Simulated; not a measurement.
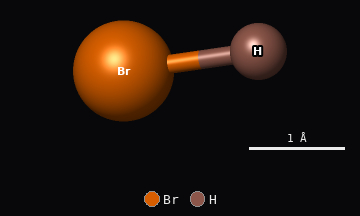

The starting structure (ball-and-stick view, seen at an oblique angle).

# Geometry relaxation, with input and output: HBr

The run: geometry relaxation of HBr. Method and program: RKS PBE0-D4/def2-TZVPD.

### Input file
```yaml
crystal:
  periodic: [false, false, false]
  atoms:
    - { symbol: Br, position_ang: [0.0, 0.0, 0.0] }
    - { symbol: H, position_ang: [1.51, 0.0, 0.0] }
basis:
  gaussian: { orbitals: def2-TZVPD }
hamiltonian:
  xc: pbe0
  dispersion: d4
output:
  forces: true
relax:
  f_tol: 0.003
  max_steps: 120
```

Machine: 1 thread of Arm Neoverse V2, 112 GiB of memory available, shared host.

Command:
```bash
dft run input.yaml --threads 1 --pin off --max-ram 2560MiB --backend cpu --events-out ev --progress --plain --runs-dir out
```

### Log
```
The last accepted step is kept in [file] (removed where the run ends without a failure and the disk answers)
Engine: dft, aarch64-unknown-linux-gnu
Functional definition: PBE0
  parameter a = 0.25
  parameter kappa = 0.804
  parameter beta = 0.06672455060314922
  exchange = (1 - a)*pbe_x(kappa = kappa, mu = beta*pi^2/3) + a*exact_x
  correlation = pbe_c(beta = beta)
523 factors; their error is unknown
mean field evaluation 1: about -70054.0672 eV, gradient 6.8e0 eV
mean field evaluation 2: about -70054.1232 eV, gradient 4.6e0 eV
mean field evaluation 4: about -70054.1885 eV, gradient 6.4e-2 eV
mean field evaluation 8: about -70054.5103 eV, gradient 1.5e-3 eV
mean field -70054.51027500 eV, -2574.4557679539 hartree, gradient 2.9e-6 eV, S^2 0.000000; 0 other end points of the search recorded, 0 dependent functions left out
the calculation of the forces begins
reference -70054.51030170 eV, -2574.4557689347 hartree; 18, 18 occupied and 48, 48 virtual orbitals, 523 factors
relax step   1: F+E_penalty+E_count = -70054.51582328 eV  Δ(F+E_penalty+E_count) = +0.000e0 eV  max|allowed force component| = 1.872e0 eV/Å  Δτ_max = 0.0000 Å  (25 SCF iters, accepted)
these checks for a lower state are left out or cut short: starts, cluster_reference, orbital_swaps, neighbouring_geometries, increment
523 factors; their error is unknown
mean field evaluation 16: about -70054.2784 eV, gradient 2.7e-2 eV
mean field -70054.60009393 eV, -2574.4590687385 hartree, gradient 6.4e-6 eV, S^2 0.000000; 0 other end points of the search recorded, 0 dependent functions left out
the calculation of the forces begins
reference -70054.60012026 eV, -2574.4590697061 hartree; 18, 18 occupied and 48, 48 virtual orbitals, 523 factors
relax step   2: F+E_penalty+E_count = -70054.60561472 eV  Δ(F+E_penalty+E_count) = -8.979e-2 eV  max|allowed force component| = 1.116e-1 eV/Å  Δτ_max = 0.0425 Å  (31 SCF iters, accepted)
these checks for a lower state are left out or cut short: starts, cluster_reference, orbital_swaps, neighbouring_geometries, increment
523 factors; their error is unknown
mean field -70054.60033661 eV, -2574.4590776570 hartree, gradient 5.9e-6 eV, S^2 0.000000; 0 other end points of the search recorded, 0 dependent functions left out
the calculation of the forces begins
reference -70054.60036292 eV, -2574.4590786239 hartree; 18, 18 occupied and 48, 48 virtual orbitals, 523 factors
relax step   3: F+E_penalty+E_count = -70054.60585589 eV  Δ(F+E_penalty+E_count) = -2.412e-4 eV  max|allowed force component| = 6.752e-3 eV/Å  Δτ_max = 0.0023 Å  (30 SCF iters, accepted)
these checks for a lower state are left out or cut short: starts, cluster_reference, orbital_swaps, neighbouring_geometries, increment
523 factors; their error is unknown
mean field evaluation 32: about -70054.2787 eV, gradient 7.8e-5 eV
mean field -70054.60033740 eV, -2574.4590776859 hartree, gradient 5.9e-6 eV, S^2 0.000000; 0 other end points of the search recorded, 0 dependent functions left out
the calculation of the forces begins
reference -70054.60036371 eV, -2574.4590786528 hartree; 18, 18 occupied and 48, 48 virtual orbitals, 523 factors
relax step   4: F+E_penalty+E_count = -70054.60585676 eV  Δ(F+E_penalty+E_count) = -8.724e-7 eV  max|allowed force component| = 1.259e-5 eV/Å  Δτ_max = 0.0001 Å  (31 SCF iters, accepted)
```

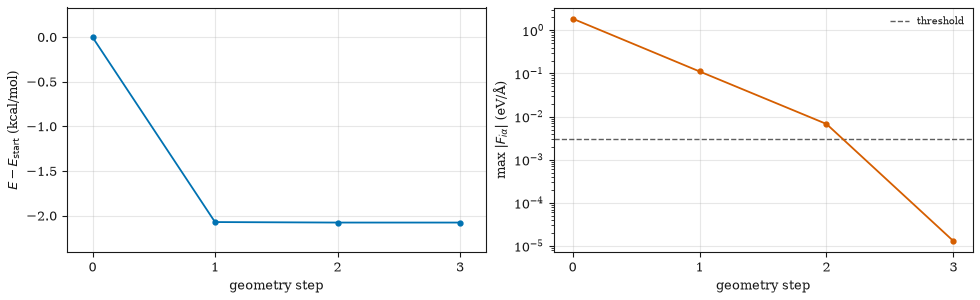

Progress of the relaxation, step by step (the first geometry is step 0 here and step 1 in the log).

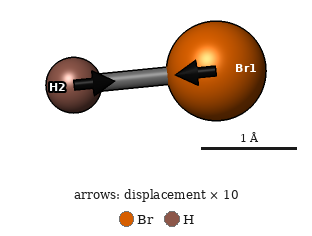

The starting structure with the displacements as black arrows, magnified 10 times (ball-and-stick view, seen at a tilt). The two geometries are laid on each other by the best rigid fit. The energy falls by 2.08 kcal/mol in 3 geometry steps. The largest force component goes from 1.9 to under 0.0001 eV/Å. The largest moves after the best rigid fit, 0.045 Å, are those of Br1 and H2. By element the largest moves are H 0.045 Å, Br 0.045 Å. Among the contacts that change: Br1–H2 1.510 → 1.421 Å. (Atoms are counted from 1 in the order of the input.)

```
523 factors; their error is unknown
mean field -70054.60033740 eV, -2574.4590776859 hartree, gradient 5.9e-6 eV, S^2 0.000000; 1 other end points of the search recorded, 0 dependent functions left out
the calculation of the forces begins
reference -70054.60036371 eV, -2574.4590786528 hartree; 18, 18 occupied and 48, 48 virtual orbitals, 523 factors
Total energy: -70054.60588307 eV, -2574.4592814855 hartree
Atom 0 at     0.044666    -0.000000     0.000000 Å, force     0.000013    -0.000000    -0.000000 eV/Å
Atom 1 at     1.465334     0.000000    -0.000000 Å, force    -0.000013     0.000000     0.000000 eV/Å
Dipole moment:     0.182276     0.000000     0.000000 e Å
```

### Trajectory as extended XYZ (Å, eV, eV/Å), 4 frames, from step=1 to step=4
```
2
Properties=species:S:1:pos:R:3:forces:R:3 step=1 energy=-70054.51582
Br    0.0000    0.0000    0.0000    1.8723   0.0000   0.0000
H     1.5100    0.0000    0.0000   -1.8723   0.0000   0.0000
2
Properties=species:S:1:pos:R:3:forces:R:3 step=2 energy=-70054.60561
Br    0.0425    0.0000    0.0000    0.1116   0.0000   0.0000
H     1.4675    0.0000    0.0000   -0.1116   0.0000   0.0000
2
Properties=species:S:1:pos:R:3:forces:R:3 step=3 energy=-70054.60586
Br    0.0448    0.0000    0.0000   -0.0068   0.0000   0.0000
H     1.4652    0.0000    0.0000    0.0068   0.0000   0.0000
2
Properties=species:S:1:pos:R:3:forces:R:3 step=4 energy=-70054.60586
Br    0.0447    0.0000    0.0000    0.0000   0.0000   0.0000
H     1.4653    0.0000    0.0000    0.0000   0.0000   0.0000
```

### Summary

```csv
quantity,value
outcome,converged
total energy,−70054.6059 eV
mean-field energy,−70054.6004 eV
largest force (length of the vector) at the end,under 0.001 eV/Å
wall time,4.6 s
peak memory,0.11 GiB
```
